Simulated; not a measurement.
AlH3: several calculations on one system

### Relaxation

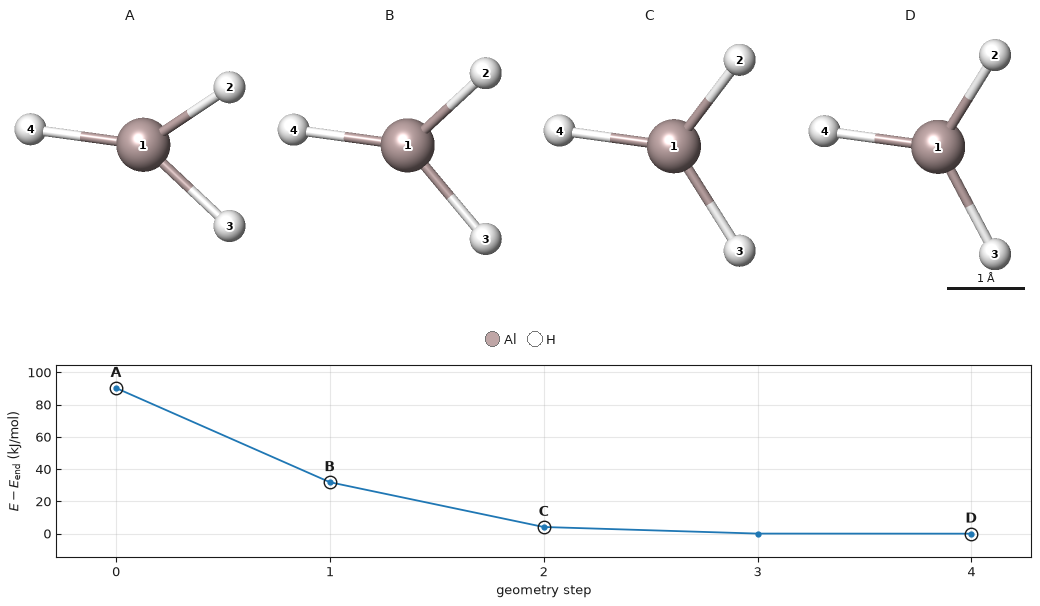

Frames of a relaxation of AlH₃, marked on the history of the run. A ball-and-stick model, seen at a tilt.

The run was meant to prepare an end point of a later path (reaction) calculation, from a guessed geometry; whether the relaxed structure still is that end point isn't judged here.

Computed with RKS PBE-D4/def2-SVP.

The input:
```yaml
crystal:
  periodic: [false, false, false]
  atoms:
    - { symbol: Al, position_ang: [0.210628, 6.8e-05, 0.121578] }
    - { symbol: H, position_ang: [0.778963, -2.0e-06, 1.564679] }
    - { symbol: H, position_ang: [1.744594, 0.0, -0.107526] }
    - { symbol: H, position_ang: [-1.164985, -6.6e-05, -0.67263] }
basis:
  gaussian: { orbitals: def2-SVP }
hamiltonian:
  xc: pbe
  dispersion: d4
relax:
  f_tol: 0.03
  max_steps: 50
```

Run as
```bash
dft run input.yaml --threads 1 --pin off --max-ram 2048MiB --backend cpu --events-out ev --progress --plain --runs-dir out
```

Q: What happens along the run?

A: The largest moves after the best rigid fit, 0.47 Å, are those of H2 and H3. By element the largest moves are H 0.47 Å, Al 0.21 Å. Some distances before and after: Al1–H2 1.551 → 1.601 Å, Al1–H4 1.588 → 1.601 Å. Among the angles between lasting bonds that change: H2–Al1–H3 77.0° → 120.0°, H3–Al1–H4 141.5° → 120.0°, H2–Al1–H4 141.5° → 120.0°. After 4 geometry steps the energy has fallen by 90.3 kJ/mol. The largest force component goes from 1.8 to 0.0022 eV/Å. Cost: 2.6 s on 1 thread of Arm Neoverse V1, with other jobs on the host, peak memory 0.085 GiB. From step 0 to 1: H atoms move most (0.20 Å), energy −58.4 kJ/mol. From step 1 to 2: H atoms move most (0.20 Å), energy −27.8 kJ/mol. From step 2 to 4: H atoms move most (0.09 Å), energy −4.14 kJ/mol.

### Relaxation

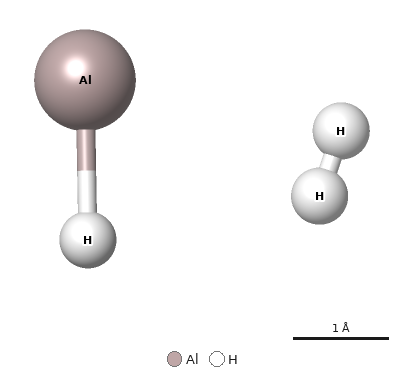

This is the input geometry for a relaxation of AlH₃. A ball-and-stick model, seen face on.

The run was meant to prepare an end point of a later path (reaction) calculation, from a guessed geometry; whether the relaxed structure still is that end point isn't judged here.

These are results of RKS PBE-D4/def2-SVP, not measurements.

Input file:
```yaml
crystal:
  periodic: [false, false, false]
  atoms:
    - { symbol: Al, position_ang: [-0.07873, 0.351251, -1.217214] }
    - { symbol: H, position_ang: [1.077588, -0.206201, 1.225626] }
    - { symbol: H, position_ang: [1.680387, -0.008059, 0.876516] }
    - { symbol: H, position_ang: [-1.110045, -0.136991, 0.021172] }
basis:
  gaussian: { orbitals: def2-SVP }
hamiltonian:
  xc: pbe
  dispersion: d4
relax:
  f_tol: 0.03
  max_steps: 50
output:
  orbitals: {}
```

Run as
```bash
dft run input.yaml --threads 1 --pin off --max-ram 2048MiB --backend cpu --events-out ev --progress --plain --runs-dir out
```

What does the optimiser find from here?

Answer. The energy falls by 2.03 kcal/mol in 4 accepted moves (5 points after the start). Largest force component: 1.6 eV/Å at the start, 0.024 eV/Å at the end. The line search rejected the trial step at point 2 of the run, counted from 0. The atom that moves furthest after the best rigid fit is H2 (0.30 Å). By element the largest moves are H 0.30 Å, Al 0.28 Å. Among the contacts that change: Al1–H2 2.760 → 2.244 Å, Al1–H3 2.758 → 2.266 Å, H2–H3 0.724 → 0.795 Å.

Final geometry:

```xyz
4

Al    0.1292    0.3267   -1.0246
H     0.8453   -0.1740    1.0418
H     1.5456    0.0117    0.7156
H    -0.9509   -0.1644    0.1733
```

After the run, drawn alike:

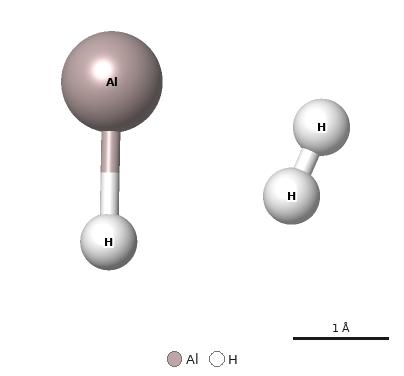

Limits of the set-up: the start holds two separate molecules, 2.5 Å apart at their closest, whose relative position is a soft coordinate.

### Path

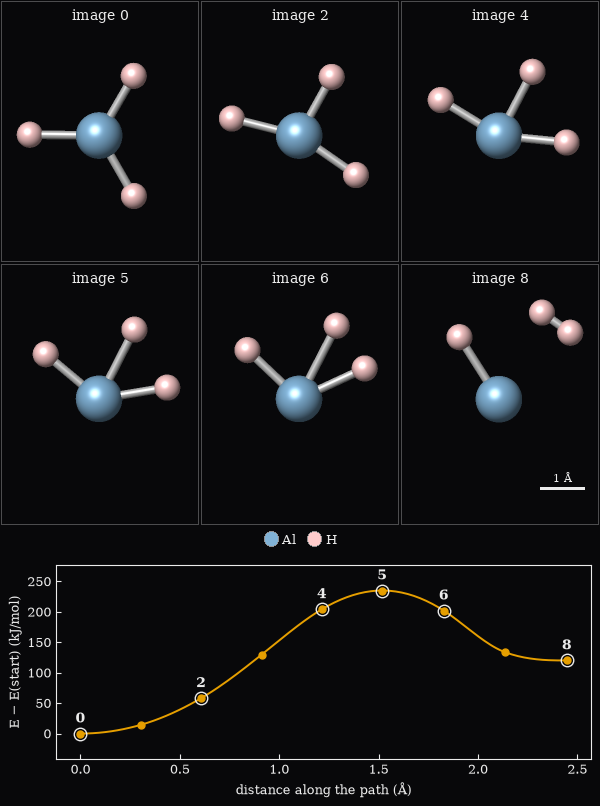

A search for the minimum-energy path of AlH₃ by the nudged elastic band. Images are numbered from 0 (start) to 8 (end). The picture is a ball-and-stick view, seen face on.

Level of theory: RKS PBE-D4/def2-SVP.

Input
```yaml
crystal:
  periodic: [false, false, false]
  atoms:
    - { symbol: Al, position_ang: [0.392269, 0.0, 0.226507] }
    - { symbol: H, position_ang: [0.392332, 1.6e-05, 1.827279] }
    - { symbol: H, position_ang: [1.778697, 1.9e-05, -0.573674] }
    - { symbol: H, position_ang: [-0.994098, -3.5e-05, -0.574012] }
basis:
  gaussian: { orbitals: def2-SVP }
hamiltonian:
  xc: pbe
  dispersion: d4
neb:
  order_check: false
  images: 7
  f_tol: 0.05
  max_iterations: 60
  final_atoms:
    - { symbol: Al, position_ang: [0.19434229, 0.00471604, -1.07810587] }
    - { symbol: H, position_ang: [0.80550829, -0.00156102, 1.08056481] }
    - { symbol: H, position_ang: [1.52925505, -0.0015502, 0.75262935] }
    - { symbol: H, position_ang: [-0.95990563, -0.00160483, 0.15101171] }
  initial_path:
    images:
      - { positions_ang: [[0.392269, 0.0, 0.226507], [0.392332, 1.6e-05, 1.827279], [1.778697, 1.9e-05, -0.573674], [-0.994098, -3.5e-05, -0.574012]] }
      - { positions_ang: [[0.29420418, -2.48e-06, 0.16987605], [0.59613772, 1.86e-05, 1.69056798], [1.76217083, 2.113e-05, -0.32881636], [-1.08331272, -3.725e-05, -0.62552767]] }
      - { positions_ang: [[0.19613935, -4.95e-06, 0.1132451], [0.79994343, 2.12e-05, 1.55385696], [1.74564466, 2.325e-05, -0.08395873], [-1.17252744, -3.95e-05, -0.67704333]] }
      - { positions_ang: [[0.09807453, -7.43e-06, 0.05661415], [1.00374915, 2.381e-05, 1.41714594], [1.72911849, 2.538e-05, 0.16089891], [-1.26174217, -4.176e-05, -0.728559]] }
      - { positions_ang: [[9.7e-06, -9.9e-06, -1.68e-05], [1.20755486, 2.641e-05, 1.28043492], [1.71259232, 2.75e-05, 0.40575655], [-1.35095689, -4.401e-05, -0.78007466]] }
      - { positions_ang: [[0.04859285, 0.00117158, -0.26953907], [1.10704322, -0.00037045, 1.23046739], [1.66675801, -0.00036692, 0.49247475], [-1.25319407, -0.00043421, -0.54730307]] }
      - { positions_ang: [[0.09717599, 0.00235307, -0.53906133], [1.00653158, -0.0007673, 1.18049986], [1.62092369, -0.00076135, 0.57919295], [-1.15543126, -0.00082442, -0.31453148]] }
      - { positions_ang: [[0.14575914, 0.00353455, -0.8085836], [0.90601994, -0.00116416, 1.13053234], [1.57508937, -0.00115577, 0.66591115], [-1.05766844, -0.00121462, -0.08175989]] }
      - { positions_ang: [[0.19434229, 0.00471604, -1.07810587], [0.80550829, -0.00156102, 1.08056481], [1.52925505, -0.0015502, 0.75262935], [-0.95990563, -0.00160483, 0.15101171]] }
```

Run as
```bash
dft run input.yaml --threads 1 --pin off --max-ram 2048MiB --backend cpu --events-out ev --progress --plain --runs-dir out
```

### What happens along the path, and what is the barrier?

The energy climbs by 235.0 kJ/mol to image 5 and then falls by 114.8 kJ/mol, so the end point sits at +120.2 kJ/mol. Breaking: 2 Al–H (1.60 → 2.24–2.27 Å). Forming: H–H (2.77 → 0.79 Å). The band converged in 9 iterations, with a climbing image at the top.

Cost: 31 s on 1 thread of Arm Neoverse V1 (shared host), peak memory 0.081 GiB.
